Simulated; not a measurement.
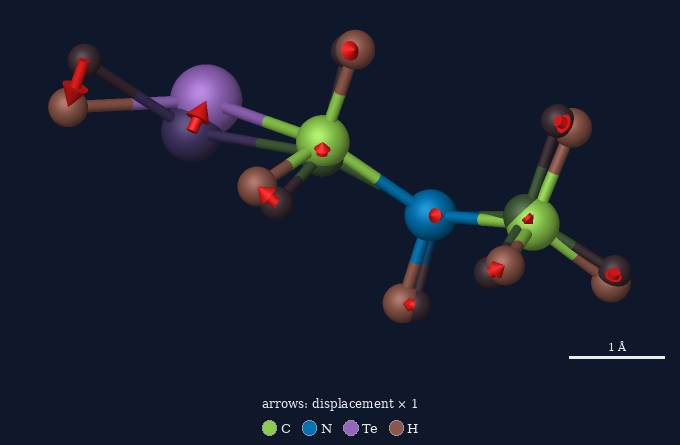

This is a relaxation of C2H7NTe (coarse preliminary run). The starting structure is drawn faded, the final one solid; red arrows show the displacements, at their true length. The two geometries are superimposed by the best rigid fit.

A ball-and-stick model, seen from a free direction.

The start comes from a force field.

The calculation used RKS PBE-D4/def2-SVP. Settings: force threshold 0.03 eV/Å; at most 200 steps.

> Describe the change and its energy.

After 7 geometry steps the energy has fallen by 0.311 eV. Largest force component: 2 eV/Å at the start, 0.017 eV/Å at the end. The largest move after the best rigid fit is that of an H atom, 0.56 Å. Largest moves by element: H 0.56 Å, Te 0.36 Å, C 0.15 Å, N 0.13 Å. Near-neighbour distances that change, for instance: C–Te 2.150 → 2.211 Å, C–H 1.065 → 1.118 Å, C–H 1.152 → 1.108 Å, C–N 1.418 → 1.454 Å. Bond angles that change, for instance: C–N–C 108.7° → 115.0°, H–C–H 102.2° → 107.8°, N–C–H 114.9° → 109.8°. Among other motions, groups turn about C–Te by about 35°. The run took about 40 core-seconds on a shared host.
